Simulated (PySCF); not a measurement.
## BSiO$_{2}$F$_{4}$ (charge −1): geometry relaxation

The run: geometry relaxation of BSiO$_{2}$F$_{4}$, charge −1. Method and program: PBE0-D3(BJ)/def2-SVP geometry optimisation, gas phase (PySCF 2.14.0).

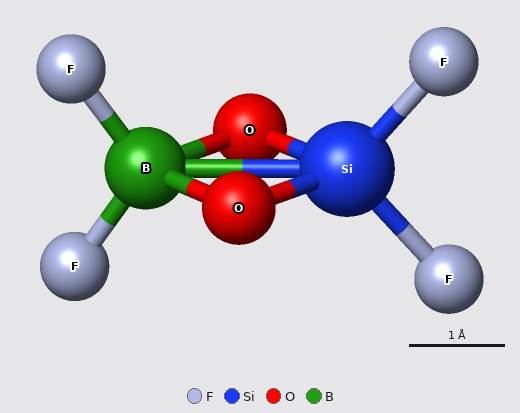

**Figure 1.** The structure as given in the input (ball-and-stick view, seen at a tilt).

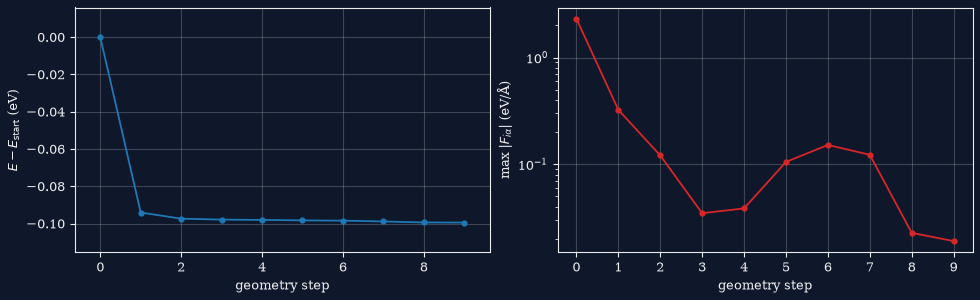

**Figure 2.** Progress of the relaxation, step by step (steps are counted from 0).

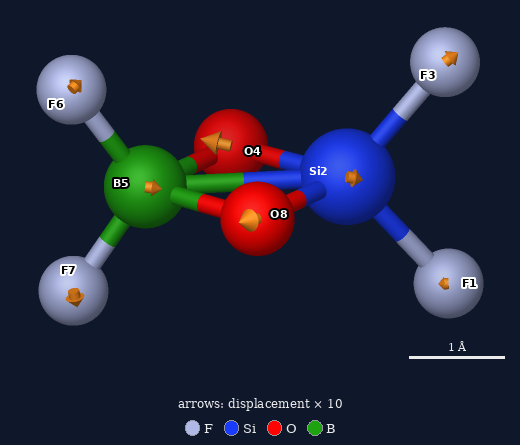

**Figure 3.** The starting structure with the displacements as orange arrows, magnified 10 times (ball-and-stick view, seen at a tilt). The two geometries are laid on each other by the best rigid fit. Over 9 geometry steps the energy falls by 0.099 eV. Largest force component: 2.3 eV/Å at the start, 0.019 eV/Å at the end. O4 moves most after the best rigid fit: 0.034 Å. Largest moves by element: O 0.034 Å, F 0.020 Å, Si 0.018 Å, B 0.018 Å. Among the contacts that change: Si2–O4 1.583 → 1.622 Å, F1–Si2 1.644 → 1.622 Å, O4–B5 1.557 → 1.535 Å, B5–F7 1.361 → 1.383 Å. Among the angles that change: O4–B5–O8 95.0° → 98.2°. (Atoms are counted from 1 in the order of the input.)

The input that produced these results follows, with the program's output.

**Input file**
```
{"job": {"xc": "PBE0", "basis": "def2-SVP", "d3": "d3bj", "grid": 2, "kind": "geom", "shake": 0.01}, "charge": -1, "multiplicity": 1}
F      2.393863     0.130344     0.346772
Si     0.810163     0.554070     0.221481
F      0.942227     2.124509     0.563387
O      0.092836     0.178587    -1.138318
B     -0.908368    -0.626595    -0.258725
F     -2.191080    -0.142871    -0.319589
F     -0.879402    -1.960791    -0.526469
O     -0.214161    -0.285806     1.083560
```

The first line tells a small driver script what to run in PySCF; the rest is the geometry in Å.

Launch command:
```bash
OMP_NUM_THREADS=1 python <driver script> task.json out
```

**The program's output**
```
step   0  E = -863.41457852  max force = 0.045104
step   1  E = -863.41803437  max force = 0.006297
step   2  E = -863.41815558  max force = 0.002354
step   3  E = -863.41817412  max force = 0.000674
step   4  E = -863.41818033  max force = 0.000749
step   5  E = -863.41818955  max force = 0.002041
step   6  E = -863.41819467  max force = 0.002947
step   7  E = -863.41821092  max force = 0.002384
step   8  E = -863.41823024  max force = 0.000442
step   9  E = -863.41823228  max force = 0.000369
optimisation converged
```

**Trajectory as extended XYZ (Å, eV, eV/Å), 10 frames, from step=0 to step=9**
```
8
Properties=species:S:1:pos:R:3:forces:R:3 step=0 energy=-23494.70739
F     2.3939    0.1303    0.3468   -0.5146   0.0999  -0.0426
Si    0.8102    0.5541    0.2215    2.3193   0.6957   0.3602
F     0.9422    2.1245    0.5634   -0.0127   0.4255   0.1069
O     0.0928    0.1786   -1.1383   -1.0724  -0.4988  -1.4969
B    -0.9084   -0.6266   -0.2587    0.6369   0.6228   0.2521
F    -2.1911   -0.1429   -0.3196   -0.1461   0.2206  -0.0466
F    -0.8794   -1.9608   -0.5265    0.0936  -0.5746  -0.1544
O    -0.2142   -0.2858    1.0836   -1.3041  -0.9910   1.0211
8
Properties=species:S:1:pos:R:3:forces:R:3 step=1 energy=-23494.80143
F     2.3264    0.1466    0.3367    0.3238  -0.0642   0.0166
Si    0.7711    0.5594    0.2313   -0.1808   0.3024   0.0322
F     0.8649    2.1432    0.5864    0.0276  -0.0894  -0.0140
O     0.0060    0.1708   -1.1436    0.0548   0.0350  -0.1593
B    -0.9373   -0.6237   -0.2468   -0.1788  -0.1384  -0.0307
F    -2.2325   -0.1365   -0.3137    0.0319  -0.0563   0.0212
F    -0.9013   -1.9804   -0.5330   -0.0220   0.1003   0.0278
O    -0.2806   -0.3107    1.1025   -0.0566  -0.0893   0.1062
8
Properties=species:S:1:pos:R:3:forces:R:3 step=2 energy=-23494.80473
F     2.3348    0.1521    0.3354    0.0689  -0.0300  -0.0038
Si    0.7705    0.5613    0.2314   -0.0231   0.1210   0.0186
F     0.8700    2.1420    0.5901    0.0002  -0.0297  -0.0009
O     0.0049    0.1751   -1.1463    0.0180   0.0129  -0.0353
B    -0.9408   -0.6247   -0.2480   -0.1052  -0.0957  -0.0042
F    -2.2375   -0.1438   -0.3103    0.0340  -0.0064   0.0107
F    -0.9045   -1.9791   -0.5351    0.0068   0.0487   0.0014
O    -0.2809   -0.3142    1.1026    0.0004  -0.0207   0.0136
8
Properties=species:S:1:pos:R:3:forces:R:3 step=3 energy=-23494.80523
F     2.3380    0.1533    0.3301   -0.0263   0.0056  -0.0069
Si    0.7704    0.5636    0.2312    0.0040   0.0091  -0.0047
F     0.8685    2.1425    0.5940    0.0068  -0.0067   0.0071
O     0.0023    0.1790   -1.1465    0.0075   0.0109  -0.0021
B    -0.9424   -0.6265   -0.2477   -0.0229  -0.0347   0.0110
F    -2.2387   -0.1468   -0.3045    0.0118   0.0011   0.0053
F    -0.9040   -1.9785   -0.5389    0.0047   0.0159  -0.0074
O    -0.2778   -0.3180    1.1020    0.0145  -0.0012  -0.0023
8
Properties=species:S:1:pos:R:3:forces:R:3 step=4 energy=-23494.80540
F     2.3387    0.1570    0.3229   -0.0385   0.0068  -0.0086
Si    0.7696    0.5653    0.2303    0.0094  -0.0312  -0.0147
F     0.8680    2.1422    0.5988   -0.0008   0.0105   0.0101
O    -0.0018    0.1835   -1.1465   -0.0018   0.0081   0.0163
B    -0.9430   -0.6283   -0.2467    0.0225   0.0044   0.0141
F    -2.2394   -0.1502   -0.2972   -0.0047   0.0017   0.0046
F    -0.9023   -1.9781   -0.5435    0.0018  -0.0041  -0.0095
O    -0.2733   -0.3227    1.1017    0.0121   0.0037  -0.0122
8
Properties=species:S:1:pos:R:3:forces:R:3 step=5 energy=-23494.80565
F     2.3393    0.1677    0.2966   -0.0394   0.0149  -0.0085
Si    0.7674    0.5703    0.2269    0.0110  -0.0935  -0.0284
F     0.8632    2.1422    0.6142   -0.0095   0.0301   0.0121
O    -0.0167    0.1986   -1.1454   -0.0236  -0.0002   0.0396
B    -0.9430   -0.6335   -0.2429    0.1050   0.0862   0.0148
F    -2.2414   -0.1624   -0.2718   -0.0383   0.0009   0.0054
F    -0.8950   -1.9769   -0.5581   -0.0035  -0.0463  -0.0131
O    -0.2573   -0.3374    1.1003   -0.0017   0.0079  -0.0219
8
Properties=species:S:1:pos:R:3:forces:R:3 step=6 energy=-23494.80579
F     2.3394    0.1858    0.2551   -0.0194   0.0166  -0.0046
Si    0.7640    0.5772    0.2209    0.0154  -0.1228  -0.0292
F     0.8548    2.1420    0.6357   -0.0189   0.0396   0.0086
O    -0.0410    0.2210   -1.1427   -0.0435  -0.0141   0.0501
B    -0.9413   -0.6404   -0.2362    0.1515   0.1510   0.0074
F    -2.2441   -0.1831   -0.2321   -0.0594  -0.0010   0.0068
F    -0.8829   -1.9754   -0.5785   -0.0055  -0.0782  -0.0143
O    -0.2323   -0.3584    1.0976   -0.0201   0.0089  -0.0248
8
Properties=species:S:1:pos:R:3:forces:R:3 step=7 energy=-23494.80623
F     2.3393    0.1947    0.2363    0.0034   0.0120  -0.0025
Si    0.7628    0.5795    0.2176    0.0149  -0.0815  -0.0121
F     0.8495    2.1423    0.6427   -0.0169   0.0246   0.0020
O    -0.0526    0.2297   -1.1408   -0.0390  -0.0168   0.0325
B    -0.9391   -0.6426   -0.2327    0.1057   0.1226  -0.0040
F    -2.2453   -0.1934   -0.2144   -0.0439  -0.0036   0.0058
F    -0.8765   -1.9754   -0.5854   -0.0034  -0.0601  -0.0086
O    -0.2215   -0.3661    1.0965   -0.0208   0.0029  -0.0130
8
Properties=species:S:1:pos:R:3:forces:R:3 step=8 energy=-23494.80676
F     2.3403    0.2028    0.2228    0.0220   0.0024  -0.0022
Si    0.7628    0.5798    0.2143    0.0103   0.0166   0.0213
F     0.8428    2.1432    0.6425   -0.0046  -0.0100  -0.0073
O    -0.0617    0.2332   -1.1389   -0.0103  -0.0080  -0.0103
B    -0.9357   -0.6425   -0.2294   -0.0227   0.0094  -0.0200
F    -2.2466   -0.2021   -0.2020    0.0044  -0.0053   0.0028
F    -0.8705   -1.9770   -0.5859    0.0021   0.0007   0.0045
O    -0.2148   -0.3688    1.0963   -0.0012  -0.0058   0.0111
8
Properties=species:S:1:pos:R:3:forces:R:3 step=9 energy=-23494.80681
F     2.3413    0.2049    0.2208    0.0077   0.0033  -0.0015
Si    0.7630    0.5802    0.2139    0.0082   0.0054   0.0146
F     0.8416    2.1436    0.6414   -0.0028  -0.0050  -0.0047
O    -0.0629    0.2330   -1.1387   -0.0052  -0.0052  -0.0059
B    -0.9357   -0.6428   -0.2288   -0.0190   0.0037  -0.0162
F    -2.2470   -0.2036   -0.2002    0.0055  -0.0025   0.0023
F    -0.8701   -1.9774   -0.5852    0.0018   0.0014   0.0035
O    -0.2137   -0.3691    1.0965    0.0036  -0.0011   0.0078
```

**Summary**

| quantity | value |
| --- | --- |
| outcome | converged |
| total energy | −863.418232 hartree |
| point group | C2v |
| hardware | 1 CPU thread, shared host |
| wall time | 46 s |
| peak memory | 0.59 GiB |

Hardware used: one thread of Intel Xeon 6975P-C. The machine was shared with other jobs.
